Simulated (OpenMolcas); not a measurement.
# A workflow on SiNH3 (SMILES [N][SiH3])

We compute the energy (UHF/STO-3G), then a single-point energy (CASSCF(2,2)/STO-3G), then a single-point energy (CASPT2(2,2)/STO-3G), then the energy (SC-NEVPT2(2,2)/STO-3G), then the energy (MRCI(2,2)/STO-3G) of SiNH3. 

The results are computed with OpenMolcas 26.06.

### 1 The system as given

SiNH3 has 5 atoms, charge 0, and is taken as a triplet. As SMILES, `[N][SiH3]`. The shape is that of a GFN2-xTB optimisation.

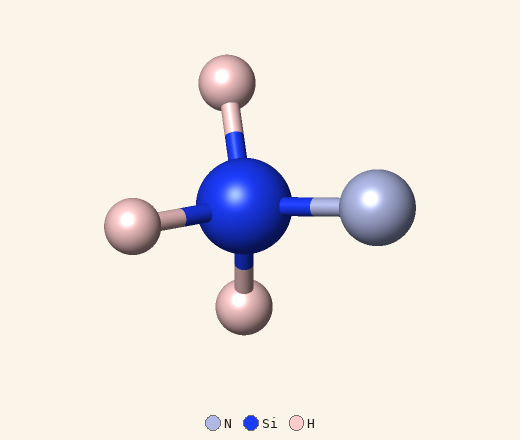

Viewed from a chosen angle; nitrogen light blue, silicon blue, hydrogen pink.

### 2 The energy at UHF/STO-3G (run 1)

step1.input reads:

```
* H3NSi Hartree-Fock

&GATEWAY
  BasLib = $CurrDir
  Coord
  5
  bohr
  N     -2.90380985     0.63179214     0.90614257
  Si     0.01935080    -0.00442196    -0.00721875
  H      0.12273771    -0.59186222    -2.73139124
  H      1.04898697    -2.19771369     1.37422774
  H      1.71273438     2.16220573     0.45823969
  Basis = STO-3G
  Group = NoSym

&SEWARD

&SCF
  UHF
  Spin = 3
  Scramble = 0.25
  PrOrbitals = 1 1
```

The basis set STO-3G is read from a file made from the Basis Set Exchange's data (not shown).

Run with:

```bash
$ export MOLCAS_MEM=1860
$ pymolcas step1.input > step1.log
```

Standard output, cut to the lines that bear on the results:

```text
--- Start Module: gateway ---
[...]
--- Stop Module: gateway /rc=_RC_ALL_IS_WELL_ ---
--- Start Module: seward ---
[...]
      Basis functions           17
--- Stop Module: seward /rc=_RC_ALL_IS_WELL_ ---
--- Start Module: scf ---
[...]
       Convergence after  15 Iterations
[...]
::    Total SCF energy                               -341.0335272856
[...]
      Total spin, S                                     1.0046566972
[...]
      Total electronic charge=   24.000000
      Total            charge=   -0.000000
[...]
      Dipole Moment (debye):
      Origin of the operator (angstrom)=   -0.4376    0.0951    0.1362
                   X=  1.1890E+00               Y= -2.5953E-01               Z= -3.7588E-01           Total=  1.2737E+00
      Quadrupole Moment (debye*angstrom):
[...]
--- Stop Module: scf /rc=_RC_ALL_IS_WELL_ ---
[...]
```

Run time: 1.8 s. Hardware: 1 thread of Arm Neoverse V1, shared host; peak memory 0.37 GiB.

### 3 A single-point energy at CASSCF(2,2)/STO-3G (run 2)

step2.input reads:

```
&gateway
baslib=$CurrDir
coord
5
bohr
N     -2.90380985     0.63179214     0.90614257
Si     0.01935080    -0.00442196    -0.00721875
H      0.12273771    -0.59186222    -2.73139124
H      1.04898697    -2.19771369     1.37422774
H      1.71273438     2.16220573     0.45823969
basis=STO-3G
group=NoSym
&seward
&rasscf
fileorb=$CurrDir/step1.UnaOrb
spin=3
nactel=2 0 0
inactive=11
ras2=2
orblisting=Nothing
```

The basis set STO-3G is read from a file made from the Basis Set Exchange's data (not shown).

Run with:

```bash
$ export MOLCAS_MEM=1860
$ pymolcas step2.input > step2.log
```

Standard output, cut to the lines that bear on the results:

```text
--- Start Module: gateway ---
[...]
--- Stop Module: gateway /rc=_RC_ALL_IS_WELL_ ---
--- Start Module: seward ---
[...]
      Basis functions           17
--- Stop Module: seward /rc=_RC_ALL_IS_WELL_ ---
--- Start Module: rasscf ---
[...]
      Number of active orbitals                  2
[...]
      Spin quantum number                      1.0
[...]
      Active orbitals                            2
[...]
      Number of CSFs                             1
[...]
      Number of root(s) required                 1
[...]
      Convergence after  9 iterations
[...]
      printout of CI-coefficients larger than  0.05 for root  1
      energy=    -341.029556
      conf/sym  11     Coeff  Weight
             1  uu   1.00000 1.00000
      Natural orbitals and occupation numbers for root  1
      sym 1:   1.000000   1.000000
      ************************************************************************************************************************
      *                                                    Final results                                                     *
[...]
::    RASSCF root number  1 Total energy:   -341.02955566
[...]
      Total electronic charge=   24.000000
      Total            charge=   -0.000000
[...]
      Dipole Moment (debye):
      Origin of the operator (angstrom)=   -0.4376    0.0951    0.1362
                   X=  1.1676E+00               Y= -2.5488E-01               Z= -3.6924E-01           Total=  1.2508E+00
      Quadrupole Moment (debye*angstrom):
[...]
--- Stop Module: rasscf /rc=_RC_ALL_IS_WELL_ ---
[...]
```

Run time: 1.8 s. Hardware: 1 thread of Arm Neoverse V1, shared host; peak memory 0.37 GiB.

### 4 A single-point energy at CASPT2(2,2)/STO-3G (run 3)

step3.inp reads:

```
&GATEWAY
BasLib = $CurrDir
Coord
5
bohr
N     -2.90380985     0.63179214     0.90614257
Si     0.01935080    -0.00442196    -0.00721875
H      0.12273771    -0.59186222    -2.73139124
H      1.04898697    -2.19771369     1.37422774
H      1.71273438     2.16220573     0.45823969
Basis = STO-3G
Group = NoSym
&SEWARD
&RASSCF
FileOrb = $CurrDir/step2.RasOrb
Spin = 3
Nactel = 2 0 0
Inactive = 11
Ras2 = 2
OrbListing = Nothing
&CASPT2
Imaginary = 0.1
Frozen = 6
```

The basis set STO-3G is read from a file made from the Basis Set Exchange's data (not shown).

Run with:

```bash
$ export MOLCAS_MEM=1860
$ pymolcas step3.inp > step3.log
```

Standard output, cut to the lines that bear on the results:

```text
--- Start Module: gateway ---
[...]
--- Stop Module: gateway /rc=_RC_ALL_IS_WELL_ ---
[...]
      Basis functions           17
[...]
--- Start Module: rasscf ---
[...]
      Number of active orbitals                  2
[...]
      Spin quantum number                      1.0
[...]
      Active orbitals                            2
[...]
      Number of CSFs                             1
[...]
      Number of root(s) required                 1
[...]
      Convergence after  4 iterations
[...]
      printout of CI-coefficients larger than  0.05 for root  1
      energy=    -341.029556
      conf/sym  11     Coeff  Weight
             1  uu   1.00000 1.00000
      Natural orbitals and occupation numbers for root  1
      sym 1:   1.000000   1.000000
      ************************************************************************************************************************
      *                                                    Final results                                                     *
[...]
::    RASSCF root number  1 Total energy:   -341.02955566
[...]
      Total electronic charge=   24.000000
      Total            charge=   -0.000000
[...]
      Dipole Moment (debye):
      Origin of the operator (angstrom)=   -0.4376    0.0951    0.1362
                   X=  1.1676E+00               Y= -2.5488E-01               Z= -3.6925E-01           Total=  1.2508E+00
      Quadrupole Moment (debye*angstrom):
[...]
--- Stop Module: rasscf /rc=_RC_ALL_IS_WELL_ ---
--- Start Module: caspt2 ---
[...]
 ###    WARNING: User changed nr of frozen orbitals.                         ###
 ###############################################################################
[...]
      E2 (Variational):          -0.0525179590
      Total energy:            -341.0820736207
[...]
      Reference weight:           0.97444
[...]
::    CASPT2 Root  1     Total energy:   -341.08207362
[...]
--- Stop Module: caspt2 /rc=_RC_ALL_IS_WELL_ ---
[...]
```

It took 1.8 s on 1 thread of Arm Neoverse V1, shared host; peak memory 0.37 GiB.

(Continued in part 2 of 2.)
